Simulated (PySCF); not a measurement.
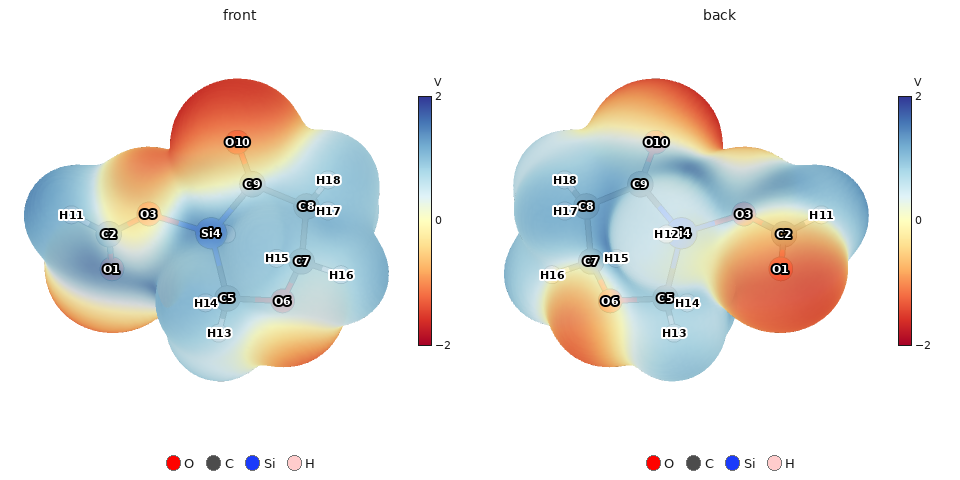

*C$_{5}$H$_{8}$O$_{4}$Si. The electrostatic potential painted on the density surface at 0.002 e/bohr³, seen from the front and from behind; red is negative and blue positive.*

Geometry: GFN2-xTB.

The calculation used PySCF 2.14.0, PBE0/pcSseg-1, SCF density, gas phase, non-relativistic.

Input

```
{"job": {"kind": "nmr", "xc": "PBE0", "basis": "pcSseg-1"}, "charge": 0, "multiplicity": 1}
O      3.557121    -1.123641    -0.228639
C      3.360127    -0.061621     0.275770
O      2.179210     0.401268     0.621634
Si     0.767596    -0.455224     0.433264
C      0.112233    -0.438294    -1.365326
O     -1.288375    -0.669125    -1.355255
C     -2.034386     0.313652    -0.692074
C     -1.951731     0.235818     0.844307
C     -0.567948     0.600169     1.318541
O     -0.358383     1.499170     2.096970
H      4.152965     0.665492     0.515415
H      0.862764    -1.806440     0.970663
H      0.529260    -1.239451    -1.977392
H      0.324460     0.513401    -1.877807
H     -1.730821     1.317653    -1.022927
H     -3.069764     0.143483    -0.999183
H     -2.158222    -0.792120     1.144914
H     -2.694864     0.902128     1.285470
```

Run with:

```sh
OMP_NUM_THREADS=1 python probes_run.py task.json out
```

Which sites attract a positive test charge, and which a negative one?

A positive charge is drawn to the negative regions and a negative charge to the positive ones. The most negative region (about −1.6 V) lies over O10, the most positive (about +1.4 V) over C2, Si4, C5 and H11. O10 is a likely acceptor of a hydrogen bond.

The PBE0/pcSseg-1 NMR shielding run behind this (18 atoms in its input) needed 98 s of wall time on one thread of Arm Neoverse N1, with a peak memory of 0.96 GiB. The host was shared, so the time is rough.
